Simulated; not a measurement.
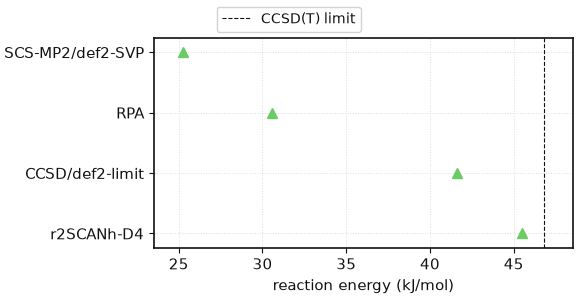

Electronic reaction energy of CH₆SiTe (C[SiH2][TeH]) + H₂ ([H][H]) → H₂Te ([TeH2]) + CH₆Si (C[SiH3]) (SMILES in brackets) at several levels (functionals in def2-TZVPP unless a basis is named), isolated molecules at PBE0-D4 triple-zeta geometries, minima by their frequencies, no zero-point or thermal terms. The line is frozen-core CCSD(T) at the basis limit (MP2 extrapolated from triple and quadruple zeta, plus CCSD(T) less MP2 in a smaller set). RPA holds a correlation term that converges slowly with the basis, so part of the distance to the limit is basis error. The distance of SCS-MP2/def2-SVP to the limit includes basis error. Core potentials past Kr. The limit lies 9.9 kJ/mol from CCSD(T)/def2-TZVPP, so the line itself is uncertain by a part of that.

Q: What do zero-point energy and temperature add?

A: Zero-point change 5.5 kJ/mol; at 298.15 K and 1 bar the CCSD(T) limit plus thermal terms gives an enthalpy of reaction of 48.6 and a free energy of 43.1 kJ/mol (harmonic PBE0-D4 modes, ideal gas).

Q: Which level comes closest to the line (CCSD(T) limit), and which misses most?

A: Closest r2SCANh-D4 (45.5 kJ/mol), against 46.8 kJ/mol; farthest SCS-MP2/def2-SVP (25.2 kJ/mol).

Known limits of this run: outer-core shells are correlated without core-valence functions, which makes the correlated values less sure; spin-orbit coupling is left out, and with Te it can shift these values.
